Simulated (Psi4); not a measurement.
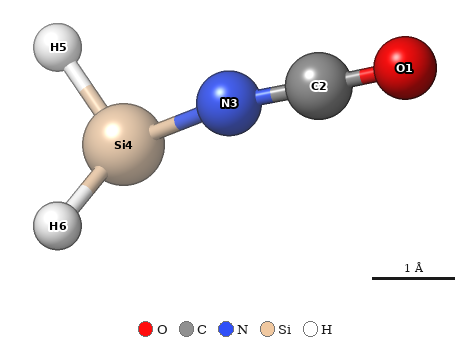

Figure 1. The input geometry (ball-and-stick view, seen at a tilt; atoms are numbered from 1 in the order of the input).

**Run report: CH₂NOSi, single-point calculation**

System: CH₂NOSi, multiplicity 2, SMILES O=C=N[SiH2].
Method: TPSS/def2-TZVPD, UKS (Psi4 1.11).

The geometry comes from this level: PBE0-D4/def2-TZVP.

Input file (input.dat)
```
memory 1.6 GB

molecule {
  0 2
  O      1.089700    -2.025700     1.610400
  C      0.648500    -1.177800     0.945400
  N      0.216300    -0.284900     0.279200
  Si    -0.683300     0.591600    -0.875300
  H      0.261300     1.214200    -1.839100
  H     -1.490500     1.618700    -0.166800
  symmetry c1
}

set {
  reference uks
  puream true
  scf_type cd
  dft_radial_points 99
  dft_spherical_points 590
  cholesky_tolerance 0.001
  maxiter 100
}

energy("tpss/def2-TZVPD")
```

Launch command:
```bash
psi4 -i input.dat -o output.dat -n 1
```

The program's output
```
Psi4 1.11 release

   => Loading Basis Set <=

    Name: DEF2-TZVPD
    Role: ORBITAL
    Keyword: BASIS

         ---------------------------------------------------------
                                   SCF
                              UKS Reference
                        1 Threads,   1525 MiB Core
         ---------------------------------------------------------

  ==> Geometry <==

    Molecular point group: c1
    Full point group: C1

    Geometry (in Angstrom), charge = 0, multiplicity = 2:

       Center              X                  Y                   Z               Mass
    ------------   -----------------  -----------------  -----------------  -----------------
         O            0.980170773317    -1.593452288643     1.408944869143    15.994914619570
         C            0.538970773317    -0.745552288643     0.743944869143    12.000000000000
         N            0.106770773317     0.147347711357     0.077744869143    14.003074004430
         SI          -0.792829226683     1.023847711357    -1.076755130857    27.976926534650
         H            0.151770773317     1.646447711357    -2.040555130857     1.007825032230
         H           -1.600029226683     2.050947711357    -0.368255130857     1.007825032230

  Running in c1 symmetry.

  Rotational constants: A =      3.74352  B =      0.08632  C =      0.08563 [cm^-1]
  Rotational constants: A = 112227.88178  B =   2587.75722  C =   2567.07956 [MHz]
  Nuclear repulsion =  130.138313311121266

  Charge       = 0
  Multiplicity = 2
  Electrons    = 37
  Nalpha       = 19
  Nbeta        = 18

  ==> Algorithm <==

  SCF Algorithm Type is CD.
  DIIS enabled.
  MOM disabled.
  Fractional occupation disabled.
  Guess Type is SAD.
  Energy threshold   = 1.00e-06
  Density threshold  = 1.00e-06
  Integral threshold = 1.00e-12

  ==> Primary Basis <==

  Basis Set: DEF2-TZVPD
    Blend: DEF2-TZVPD
    Number of shells: 65
    Number of basis functions: 175
    Number of Cartesian functions: 199
    Spherical Harmonics?: true
    Max angular momentum: 3

  ==> DFT Potential <==

   => LibXC <=

    Version 7.1.2

   => Composite Functional: TPSS <=

    TPSS Meta-GGA XC Functional

    Deriv               =              1
    GGA                 =           TRUE
    Meta                =           TRUE

    Exchange Hybrid     =          FALSE
    MP2 Hybrid          =          FALSE

   => Exchange Functionals <=

    1.0000   XC_MGGA_X_TPSS

   => Correlation Functionals <=

    1.0000   XC_MGGA_C_TPSS

   => LibXC Density Thresholds  <==

    XC_MGGA_C_TPSS:  1.00E-15
    XC_MGGA_X_TPSS:  1.00E-15

   => Molecular Quadrature <=

    Radial Scheme          =       TREUTLER
    Pruning Scheme         =           NONE
    Nuclear Scheme         =       TREUTLER

    Blocking Scheme        =         OCTREE
    BS radius alpha        =              1
    Pruning alpha          =              1
    Radial Points          =             99
    Spherical Points       =            590
    Total Points           =         338387
    Total Blocks           =           2496
    Max Points             =            256
    Max Functions          =            167
    Weights Tolerance      =       1.00E-15

  ==> Integral Setup <==

RuntimeError:
Fatal Error: Disk algorithm for CD JK not implemented.

Printing out the relevant lines from the Psithon --> Python processed input file:
    core.set_global_option("SCF_TYPE", "cd")
    core.set_global_option("DFT_RADIAL_POINTS", 99)
    core.set_global_option("DFT_SPHERICAL_POINTS", 590)
    core.set_global_option("CHOLESKY_TOLERANCE", 0.001)
    core.set_global_option("MAXITER", 100)
--> energy("tpss/def2-TZVPD")

!----------------------------------------------------------------------------------!
!                                                                                  !
! Fatal Error: Disk algorithm for CD JK not implemented.                           !
!                                                                                  !
!----------------------------------------------------------------------------------!

    Psi4 run time: 0:00:00.37
```

What the run reported

- outcome: refused by the program
- hardware: 1 thread of Intel Xeon (Granite Rapids), 12 GiB of memory available, shared host

What went wrong

The program refused the input: “Fatal Error: Disk algorithm for CD JK not implemented.”

Run time: the Psi4 run behind this (6 atoms in its input) lasted 1.1 s of wall time on one thread of Intel Xeon 6975P-C (Granite Rapids). The machine was shared with other jobs, which can slow a run.
